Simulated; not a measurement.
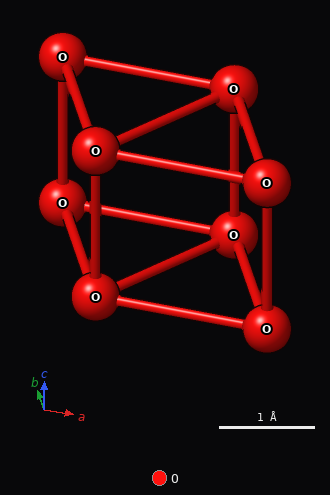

**Figure 1.** The starting structure (ball-and-stick view of the cell of the calculation, seen at an oblique angle).

**Geometry relaxation of O (part 1 of 3)**

System: O (P6/mmm, 1 atom in the cell).
Method: DFT, PBE, PAW with the program's default frozen-core files, scalar-relativistic, no spin polarisation.

The structure was built on a prototype by a generator; it need not be a known phase. Its volume is 0.72 times that of the source entry. It belongs to a series of runs on one base structure; here: simple_hexagonal relaxed under pressure, PAW files.

**Output**
```
Engine: dft, x86_64-unknown-linux-gnu
Pseudopotentials: kind: paw
Pseudopotential: O, paw, valence charge 6, recommended cutoff 420 eV (normal), O.paw
Functional definition: PBE
  parameter kappa = 0.804
  parameter beta = 0.06672455060314922
  exchange = pbe_x(kappa = kappa, mu = beta*pi^2/3)
  correlation = pbe_c(beta = beta)
Crystal: 1 atoms, lattice volume = 5.743 Å³
Basis set: ecut = 420 eV, 109 PW (Γ), exchange–correlation on 30×30×30 points (8 copies of the dense FFT grid, shifted against one another)
Bands: 7, of which v1, the nominal top of the filled ones, is band 3 counted from 1 (2 counted from 0)
Symmetry: 24 space group operations
Space group: P6/mmm (ITA 191), of the structure as read, at distance tolerance 1.8e-5 Å
k-points: 440 of 7600
Non-local potential: O, projectors of the file, l = 0: 2, l = 1: 2, l = 2: 1
PAW form: soft (Blöchl's): semilocal exchange-correlation on the pseudo side does not see the compensation charge
PAW one-centre angular grid: O, 110 points (default); XC on 64 Gauss nodes
Initial density: superposition of atomic densities (neutral atoms: chi_scale 0, normalization atom), corrected by the library's trained network
Initial wavefunctions: pseudopotential atomic-orbital guess
Functional: x = pbe(κ = 0.804, μ = 0.2195149727645171), c = pbe(β = 0.06672455060314922)
SCF iter   1: F=—  HF=-562.138230 eV  |F-HF|=—  |Δ(HF+E_count)|=         —  Δρ=1.21e-2  dr2=2.68e-3  ethr=1.77e-3  ⟨swp⟩=5.0  Hψ=21871  notcnv=0
preconditioner: auto → none  [metal: Δε(μ)=0.008 eV  Ē_g=31.679 eV  σ=0.100 eV  W_gap=0.02  n_scr=0 (ndim 8)  ℏωp=38.0 eV  f_vac=0.000  D(μ)=0.64/eV (n_scr^D=8)]
SCF iter   2: F=—  HF=-562.137379 eV  |F-HF|=—  |Δ(HF+E_count)|=   8.50e-4  Δρ=4.36e-3  dr2=3.64e-4  ethr=4.46e-5  ⟨swp⟩=1.0  Hψ=6600  notcnv=0
SCF iter   3: F=—  HF=-562.137343 eV  |F-HF|=—  |Δ(HF+E_count)|=   3.68e-5  Δρ=6.02e-4  dr2=9.17e-6  ethr=6.06e-6  ⟨swp⟩=1.9  Hψ=4154  notcnv=0
SCF iter   4: F=—  HF=-562.137393 eV  |F-HF|=—  |Δ(HF+E_count)|=   5.02e-5  Δρ=2.06e-4  dr2=8.34e-7  ethr=1.53e-7  ⟨swp⟩=2.1  Hψ=4238  notcnv=0
SCF iter   5: F=—  HF=-562.137394 eV  |F-HF|=—  |Δ(HF+E_count)|=   1.13e-6  Δρ=6.93e-5  dr2=1.24e-7  ethr=1.39e-8  ⟨swp⟩=2.0  Hψ=4358  notcnv=0
SCF iter   6: F=-562.137394 eV  HF=-562.137394 eV  |F-HF|=4.23e-9  |Δ(HF+E_count)|=   5.24e-8  Δρ=1.46e-5  dr2=5.70e-9  ethr=1.67e-9  ⟨swp⟩=6.6  Hψ=14561  notcnv=0
SCF 1 converged in 6 iterations: F = -562.137394 eV  dr2 = 5.70e-9
  greatest PAW one-centre occupation: 0.918 electrons in one spin orbital (limit 2), on the O atom at site 0 (counted from 0), in its partial waves of l = 0
relax step   1: F+E_penalty+E_count = -562.13739383 eV  Δ(F+E_penalty+E_count) = +0.000e0 eV  max|allowed force component| = 0.000e0 eV/Å  Δτ_max = 0.0000 Å  P = +110.450 GPa  Ω = 5.743 Å³  (6 SCF iters, dr2 threshold 1.00e-7 eV, accepted)
Crystal: 1 atoms, lattice volume = 5.740 Å³
Basis set: ecut = 420 eV, 107 PW (Γ), exchange–correlation on 30×30×30 points (8 copies of the dense FFT grid, shifted against one another)
Initial density: handed on by an earlier stage of this run
Initial wavefunctions: those handed on with the density
iter 1 solved again at ethr=1.11e-4 eV; its pass at ethr=3.10e-3 eV (dr2=6.67e-3 eV) is discarded
SCF iter   1: F=—  HF=-562.191027 eV  |F-HF|=—  |Δ(HF+E_count)|=         —  Δρ=2.23e-2  dr2=6.71e-3  ethr=1.11e-4  ⟨swp⟩=1.0  Hψ=28963  notcnv=0
preconditioner: auto → none  [metal: Δε(μ)=0.011 eV  Ē_g=31.741 eV  σ=0.100 eV  W_gap=0.03  n_scr=0 (ndim 8)  ℏωp=38.0 eV  f_vac=0.000  D(μ)=0.64/eV (n_scr^D=8)]
SCF iter   2: F=—  HF=-562.188756 eV  |F-HF|=—  |Δ(HF+E_count)|=   2.27e-3  Δρ=8.00e-3  dr2=7.78e-4  ethr=1.11e-4  ⟨swp⟩=1.0  Hψ=3080  notcnv=0
SCF iter   3: F=—  HF=-562.188490 eV  |F-HF|=—  |Δ(HF+E_count)|=   2.66e-4  Δρ=3.93e-4  dr2=1.17e-6  ethr=1.30e-5  ⟨swp⟩=1.5  Hψ=3562  notcnv=0
SCF iter   4: F=—  HF=-562.188531 eV  |F-HF|=—  |Δ(HF+E_count)|=   4.15e-5  Δρ=1.68e-5  dr2=4.81e-9  ethr=1.67e-9  ⟨swp⟩=8.3  Hψ=19449  notcnv=0
SCF iter   5: F=-562.188531 eV  HF=-562.188531 eV  |F-HF|=7.16e-12  |Δ(HF+E_count)|=   1.33e-9  Δρ=4.00e-6  dr2=2.49e-10  ethr=8.02e-11  ⟨swp⟩=3.7  Hψ=11928  notcnv=0
SCF 2 converged in 5 iterations: F = -562.188531 eV  dr2 = 2.49e-10
  greatest PAW one-centre occupation: 0.916 electrons in one spin orbital (limit 2), on the O atom at site 0 (counted from 0), in its partial waves of l = 0
relax step   2: F+E_penalty+E_count = -562.18853147 eV  Δ(F+E_penalty+E_count) = -5.114e-2 eV  max|allowed force component| = 0.000e0 eV/Å  Δτ_max = 0.0000 Å  P = +107.795 GPa  Ω = 5.740 Å³  energy of the carried Pulay correction = +5.607e-5 eV  (5 SCF iters, dr2 threshold 1.00e-7 eV, accepted)
Crystal: 1 atoms, lattice volume = 5.732 Å³
Basis set: ecut = 420 eV, 131 PW (Γ), exchange–correlation on 30×30×30 points (8 copies of the dense FFT grid, shifted against one another)
iter 1 solved again at ethr=8.16e-5 eV; its pass at ethr=3.10e-3 eV (dr2=4.90e-3 eV) is discarded
SCF iter   1: F=—  HF=-562.240282 eV  |F-HF|=—  |Δ(HF+E_count)|=         —  Δρ=1.92e-2  dr2=4.95e-3  ethr=8.16e-5  ⟨swp⟩=1.0  Hψ=28950  notcnv=0
preconditioner: auto → none  [metal: Δε(μ)=0.011 eV  Ē_g=31.854 eV  σ=0.100 eV  W_gap=0.03  n_scr=0 (ndim 8)  ℏωp=38.0 eV  f_vac=0.000  D(μ)=0.57/eV (n_scr^D=8)]
SCF iter   2: F=—  HF=-562.238594 eV  |F-HF|=—  |Δ(HF+E_count)|=   1.69e-3  Δρ=7.48e-3  dr2=6.77e-4  ethr=8.16e-5  ⟨swp⟩=1.0  Hψ=3080  notcnv=0
SCF iter   3: F=—  HF=-562.238357 eV  |F-HF|=—  |Δ(HF+E_count)|=   2.37e-4  Δρ=3.54e-4  dr2=9.92e-7  ethr=1.13e-5  ⟨swp⟩=1.7  Hψ=3769  notcnv=0
SCF iter   4: F=—  HF=-562.238387 eV  |F-HF|=—  |Δ(HF+E_count)|=   3.04e-5  Δρ=4.29e-5  dr2=3.29e-8  ethr=1.67e-9  ⟨swp⟩=8.1  Hψ=19201  notcnv=0
SCF iter   5: F=-562.238387 eV  HF=-562.238387 eV  |F-HF|=2.93e-10  |Δ(HF+E_count)|=   7.83e-9  Δρ=3.97e-6  dr2=1.33e-10  ethr=5.49e-10  ⟨swp⟩=4.0  Hψ=12330  notcnv=0
SCF 3 converged in 5 iterations: F = -562.238387 eV  dr2 = 1.33e-10
  greatest PAW one-centre occupation: 0.914 electrons in one spin orbital (limit 2), on the O atom at site 0 (counted from 0), in its partial waves of l = 0
relax step   3: F+E_penalty+E_count = -562.23838721 eV  Δ(F+E_penalty+E_count) = -4.986e-2 eV  max|allowed force component| = 0.000e0 eV/Å  Δτ_max = 0.0000 Å  P = +106.271 GPa  Ω = 5.732 Å³  energy of the carried Pulay correction = +1.709e-4 eV  (5 SCF iters, dr2 threshold 1.00e-7 eV, accepted)
Crystal: 1 atoms, lattice volume = 5.670 Å³
Basis set: ecut = 420 eV, 119 PW (Γ), exchange–correlation on 30×30×30 points (8 copies of the dense FFT grid, shifted against one another)
iter 1 solved again at ethr=1.23e-4 eV; its pass at ethr=3.10e-3 eV (dr2=7.40e-3 eV) is discarded
SCF iter   1: F=—  HF=-562.306355 eV  |F-HF|=—  |Δ(HF+E_count)|=         —  Δρ=2.31e-2  dr2=7.38e-3  ethr=1.23e-4  ⟨swp⟩=1.0  Hψ=30715  notcnv=0
preconditioner: auto → none  [metal: Δε(μ)=0.028 eV  Ē_g=32.255 eV  σ=0.100 eV  W_gap=0.07  n_scr=0 (ndim 8)  ℏωp=38.2 eV  f_vac=0.000  D(μ)=0.51/eV (n_scr^D=8)]
SCF iter   2: F=—  HF=-562.303817 eV  |F-HF|=—  |Δ(HF+E_count)|=   2.54e-3  Δρ=9.64e-3  dr2=1.16e-3  ethr=1.23e-4  ⟨swp⟩=1.0  Hψ=3092  notcnv=0
SCF iter   3: F=—  HF=-562.303432 eV  |F-HF|=—  |Δ(HF+E_count)|=   3.85e-4  Δρ=6.03e-4  dr2=3.20e-6  ethr=1.93e-5  ⟨swp⟩=2.0  Hψ=4163  notcnv=0
SCF iter   4: F=—  HF=-562.303452 eV  |F-HF|=—  |Δ(HF+E_count)|=   2.03e-5  Δρ=1.66e-4  dr2=2.47e-7  ethr=1.67e-9  ⟨swp⟩=8.2  Hψ=19479  notcnv=0
SCF iter   5: F=-562.303452 eV  HF=-562.303452 eV  |F-HF|=3.38e-11  |Δ(HF+E_count)|=   2.20e-7  Δρ=3.89e-6  dr2=4.04e-10  ethr=1.67e-9  ⟨swp⟩=7.1  Hψ=17767  notcnv=0
SCF 4 converged in 5 iterations: F = -562.303452 eV  dr2 = 4.04e-10
  greatest PAW one-centre occupation: 0.911 electrons in one spin orbital (limit 2), on the O atom at site 0 (counted from 0), in its partial waves of l = 0
relax step   4: F+E_penalty+E_count = -562.30345202 eV  Δ(F+E_penalty+E_count) = -6.506e-2 eV  max|allowed force component| = 0.000e0 eV/Å  Δτ_max = 0.0000 Å  P = +110.782 GPa  Ω = 5.670 Å³  energy of the carried Pulay correction = +9.298e-4 eV  (5 SCF iters, dr2 threshold 1.00e-7 eV, accepted)
Crystal: 1 atoms, lattice volume = 5.682 Å³
iter 1 solved again at ethr=2.19e-4 eV; its pass at ethr=3.10e-3 eV (dr2=1.31e-2 eV) is discarded
SCF iter   1: F=—  HF=-562.399643 eV  |F-HF|=—  |Δ(HF+E_count)|=         —  Δρ=3.23e-2  dr2=1.30e-2  ethr=2.19e-4  ⟨swp⟩=1.0  Hψ=30680  notcnv=0
preconditioner: auto → none  [metal: Δε(μ)=0.010 eV  Ē_g=32.381 eV  σ=0.100 eV  W_gap=0.02  n_scr=0 (ndim 8)  ℏωp=38.2 eV  f_vac=0.000  D(μ)=0.54/eV (n_scr^D=8)]
SCF iter   2: F=—  HF=-562.395396 eV  |F-HF|=—  |Δ(HF+E_count)|=   4.25e-3  Δρ=1.27e-2  dr2=1.81e-3  ethr=2.17e-4  ⟨swp⟩=1.0  Hψ=3080  notcnv=0
SCF iter   3: F=—  HF=-562.394871 eV  |F-HF|=—  |Δ(HF+E_count)|=   5.24e-4  Δρ=7.33e-4  dr2=5.33e-6  ethr=3.02e-5  ⟨swp⟩=2.0  Hψ=4204  notcnv=0
SCF iter   4: F=—  HF=-562.394889 eV  |F-HF|=—  |Δ(HF+E_count)|=   1.80e-5  Δρ=1.76e-4  dr2=2.73e-7  ethr=8.89e-8  ⟨swp⟩=1.4  Hψ=3426  notcnv=0
SCF iter   5: F=-562.394890 eV  HF=-562.394890 eV  |F-HF|=1.07e-9  |Δ(HF+E_count)|=   9.36e-8  Δρ=9.95e-6  dr2=2.28e-9  ethr=1.67e-9  ⟨swp⟩=7.7  Hψ=18569  notcnv=0
SCF 5 converged in 5 iterations: F = -562.394890 eV  dr2 = 2.28e-9
  greatest PAW one-centre occupation: 0.905 electrons in one spin orbital (limit 2), on the O atom at site 0 (counted from 0), in its partial waves of l = 0
relax step   5: F+E_penalty+E_count = -562.39488952 eV  Δ(F+E_penalty+E_count) = -9.144e-2 eV  max|allowed force component| = 0.000e0 eV/Å  Δτ_max = 0.0000 Å  P = +108.679 GPa  Ω = 5.682 Å³  energy of the carried Pulay correction = +8.335e-4 eV  (5 SCF iters, dr2 threshold 1.00e-7 eV, accepted)
Crystal: 1 atoms, lattice volume = 5.509 Å³
Basis set: ecut = 420 eV, 113 PW (Γ), exchange–correlation on 30×30×30 points (8 copies of the dense FFT grid, shifted against one another)
iter 1 solved again at ethr=1.97e-4 eV; its pass at ethr=3.10e-3 eV (dr2=1.18e-2 eV) is discarded
SCF iter   1: F=—  HF=-562.318602 eV  |F-HF|=—  |Δ(HF+E_count)|=         —  Δρ=2.83e-2  dr2=1.18e-2  ethr=1.97e-4  ⟨swp⟩=1.0  Hψ=30746  notcnv=0
preconditioner: auto → none  [metal: Δε(μ)=0.019 eV  Ē_g=33.061 eV  σ=0.100 eV  W_gap=0.05  n_scr=0 (ndim 8)  ℏωp=38.8 eV  f_vac=0.000  D(μ)=0.35/eV (n_scr^D=0)]
SCF iter   2: F=—  HF=-562.314291 eV  |F-HF|=—  |Δ(HF+E_count)|=   4.31e-3  Δρ=1.10e-2  dr2=1.46e-3  ethr=1.97e-4  ⟨swp⟩=2.6  Hψ=4717  notcnv=0
SCF iter   3: F=—  HF=-562.313827 eV  |F-HF|=—  |Δ(HF+E_count)|=   4.65e-4  Δρ=1.47e-3  dr2=1.75e-5  ethr=2.44e-5  ⟨swp⟩=2.0  Hψ=4304  notcnv=0
SCF iter   4: F=—  HF=-562.313838 eV  |F-HF|=—  |Δ(HF+E_count)|=   1.16e-5  Δρ=1.76e-4  dr2=2.88e-7  ethr=2.92e-7  ⟨swp⟩=2.0  Hψ=4200  notcnv=0
SCF iter   5: F=-562.313839 eV  HF=-562.313839 eV  |F-HF|=1.46e-10  |Δ(HF+E_count)|=   2.16e-7  Δρ=2.26e-6  dr2=7.45e-11  ethr=1.67e-9  ⟨swp⟩=7.2  Hψ=18157  notcnv=0
SCF 6 converged in 5 iterations: F = -562.313839 eV  dr2 = 7.45e-11
  greatest PAW one-centre occupation: 0.899 electrons in one spin orbital (limit 2), on the O atom at site 0 (counted from 0), in its partial waves of l = 0
relax step   6: F+E_penalty+E_count = -562.31383851 eV  Δ(F+E_penalty+E_count) = +8.105e-2 eV  max|allowed force component| = 0.000e0 eV/Å  Δτ_max = 0.0000 Å  P = +130.922 GPa  Ω = 5.509 Å³  energy of the carried Pulay correction = +2.919e-3 eV  (5 SCF iters, dr2 threshold 1.00e-7 eV, accepted)
Crystal: 1 atoms, lattice volume = 6.061 Å³
Basis set: ecut = 420 eV, 125 PW (Γ), exchange–correlation on 30×30×30 points (8 copies of the dense FFT grid, shifted against one another)
iter 1 solved again at ethr=1.23e-4 eV; its pass at ethr=3.10e-3 eV (dr2=7.37e-3 eV) is discarded
SCF iter   1: F=—  HF=-562.646992 eV  |F-HF|=—  |Δ(HF+E_count)|=         —  Δρ=1.50e-2  dr2=7.21e-3  ethr=1.23e-4  ⟨swp⟩=1.0  Hψ=30509  notcnv=0
preconditioner: auto → none  [metal: Δε(μ)=0.023 eV  Ē_g=31.572 eV  σ=0.100 eV  W_gap=0.06  n_scr=0 (ndim 8)  ℏωp=36.9 eV  f_vac=0.000  D(μ)=0.35/eV (n_scr^D=0)]
SCF iter   2: F=—  HF=-562.645643 eV  |F-HF|=—  |Δ(HF+E_count)|=   1.35e-3  Δρ=4.54e-3  dr2=5.25e-4  ethr=1.20e-4  ⟨swp⟩=2.8  Hψ=4740  notcnv=0
SCF iter   3: F=—  HF=-562.646004 eV  |F-HF|=—  |Δ(HF+E_count)|=   3.60e-4  Δρ=1.40e-3  dr2=3.44e-5  ethr=8.75e-6  ⟨swp⟩=2.6  Hψ=4408  notcnv=0
SCF iter   4: F=—  HF=-562.646073 eV  |F-HF|=—  |Δ(HF+E_count)|=   6.87e-5  Δρ=4.74e-5  dr2=4.27e-8  ethr=1.67e-9  ⟨swp⟩=6.4  Hψ=20772  notcnv=0
SCF iter   5: F=-562.646073 eV  HF=-562.646073 eV  |F-HF|=4.03e-10  |Δ(HF+E_count)|=   6.62e-8  Δρ=3.73e-6  dr2=1.32e-10  ethr=7.12e-10  ⟨swp⟩=4.3  Hψ=12764  notcnv=0
SCF 7 converged in 5 iterations: F = -562.646073 eV  dr2 = 1.32e-10
  greatest PAW one-centre occupation: 0.897 electrons in one spin orbital (limit 2), on the O atom at site 0 (counted from 0), in its partial waves of l = 0
relax step   7: F+E_penalty+E_count = -562.64607262 eV  Δ(F+E_penalty+E_count) = -3.322e-1 eV  max|allowed force component| = 0.000e0 eV/Å  Δτ_max = 0.0000 Å  P = +76.372 GPa  Ω = 6.061 Å³  energy of the carried Pulay correction = -3.380e-3 eV  (5 SCF iters, dr2 threshold 1.00e-7 eV, rejected (line search))
Crystal: 1 atoms, lattice volume = 5.694 Å³
iter 1 solved again at ethr=2.64e-5 eV; its pass at ethr=3.10e-3 eV (dr2=1.58e-3 eV) is discarded
```

The run behind this took 28 s on one thread of Intel Xeon Platinum 8488C (Sapphire Rapids), with a peak memory of 0.35 GiB. Command: `dft run input.yaml --threads 1 --pin off --max-ram 3584MiB --backend cpu --events-out ev --progress --plain --runs-dir out`. The host was shared, and the program was a development build.
